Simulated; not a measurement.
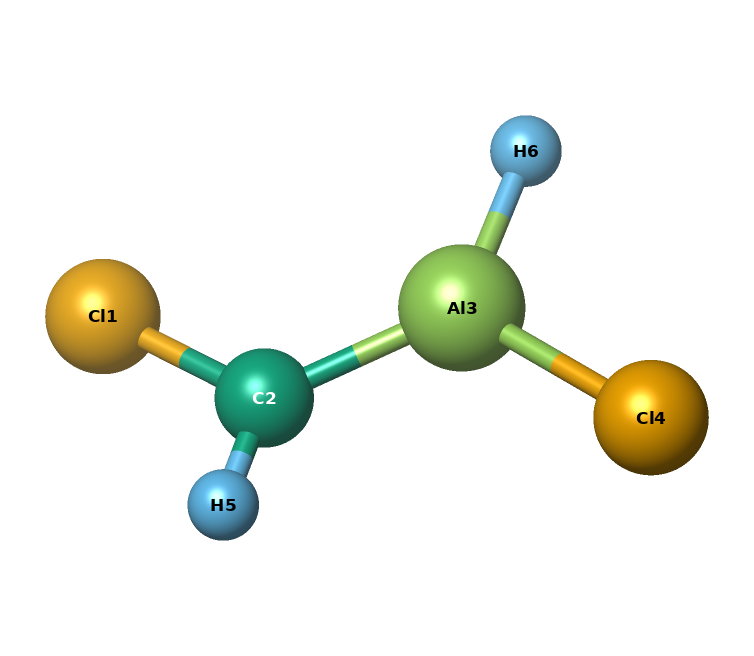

The species has charge −1 and is a spin singlet. The geometry was computed by an optimisation with PBE0-D4/def2-TZVPD. No frequency run is at hand to confirm it as a minimum.

Give these bond angles: Cl1–C2–Al3, Cl1–C2–H5, Al3–C2–H5, C2–Al3–Cl4, C2–Al3–H6, Cl4–Al3–H6.

```tsv
angle	degrees
Cl1–C2–Al3	123.1
Cl1–C2–H5	108.6
Al3–C2–H5	128.3
C2–Al3–Cl4	120.1
C2–Al3–H6	129.5
Cl4–Al3–H6	110.3
```

Cost: the PBE0-D4/def2-TZVPD run behind this (6 atoms in its input) needed 40 s of wall time on 2 threads of Arm Neoverse V1. The host was shared with other jobs. The program was a development build.
